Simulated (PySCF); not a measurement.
**C6H11BO2Si (SMILES COC1=COC=C(C)[SiH2]B1): density, localisation and related maps**

Input file:

```
{"job": {"kind": "nmr", "xc": "PBE0", "basis": "pcSseg-1"}, "charge": 0, "multiplicity": 1}
C      3.694697     0.358915     0.155919
O      2.835562    -0.743769     0.047661
C      1.457726    -0.498560     0.024978
C      0.807812    -1.651984    -0.311129
O     -0.461571    -2.055386    -0.344144
C     -1.628722    -1.409820    -0.079756
C     -1.985837    -0.125350    -0.098497
C     -3.403268     0.216006     0.248069
Si    -0.832194     1.316196    -0.508993
B      0.856657     0.865077     0.335827
H      4.693063    -0.020768    -0.060527
H      3.686214     0.785220     1.164466
H      3.437207     1.143774    -0.563775
H      1.443364    -2.517463    -0.488950
H     -2.371078    -2.182259     0.115946
H     -3.424910     0.897307     1.096902
H     -3.869878     0.729115    -0.591002
H     -3.990934    -0.667523     0.492441
H     -1.556897     2.520030    -0.053680
H     -0.838638     1.442286    -1.984256
H      1.442705     1.615896     1.020839
```

Command:

```sh
OMP_NUM_THREADS=1 python probes_run.py task.json out
```

Geometry: GFN2-xTB.

Level of theory: PySCF, PBE0/pcSseg-1, SCF density, gas phase, non-relativistic.

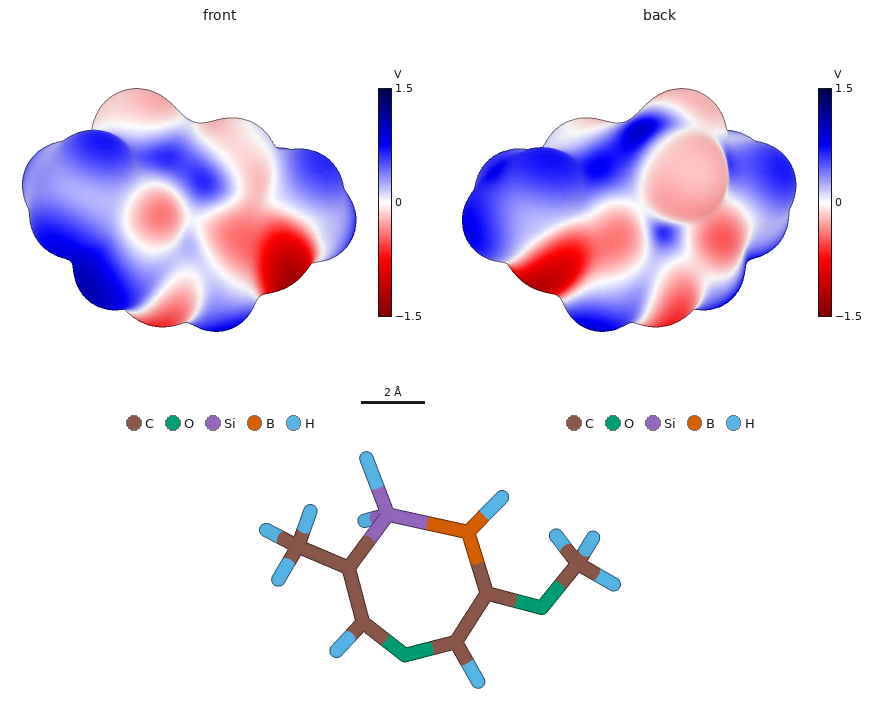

Figure 1. The molecular electrostatic potential painted on the density surface at 0.002 e/bohr³, seen from the front and from behind; the colour scale runs from red (negative) to blue (positive). The bare structure is drawn below in the same view.

### Where is the surface potential most negative and most positive?

The most negative region (about −1.2 V) lies over O2, the most positive (about +1.0 V) over H15. O2 is a likely acceptor of a hydrogen bond.

### What dipole moment does the calculation give?

Its dipole moment is 0.45 D.

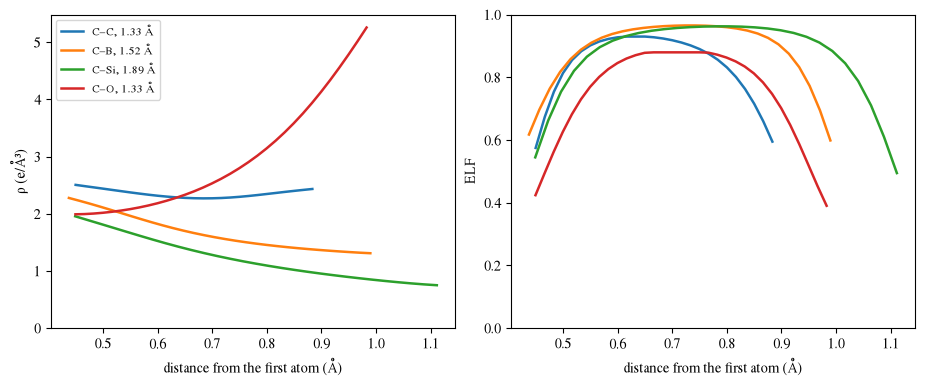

Figure 2. Electron density and ELF along straight lines between neighbouring atoms. The curves leave out the atomic cores.

### What can be read from the curves?

C–C (1.33 Å): ρ at the midpoint is about 2.3 e/Å³; the ELF peaks at about 0.95 between the atoms: a multiple bond.
C–B (1.52 Å): ρ at the midpoint is about 1.5 e/Å³; the ELF peaks at about 0.95 between the atoms, as expected for a covalent bond.
C–Si (1.89 Å): ρ is about 0.9 e/Å³ halfway; the ELF peaks at about 0.95 between the atoms; a covalent bond.
C–O (1.33 Å): the density is about 2.4 e/Å³ at the midpoint; the ELF peaks at about 0.90 between the atoms: a shared but strongly polarised pair.

Timing: the PBE0/pcSseg-1 NMR shielding run behind this (21 atoms in its input) took 60 s of wall time on one thread of Arm Neoverse V2, with a peak memory of 1.1 GiB. The host was shared with other jobs.
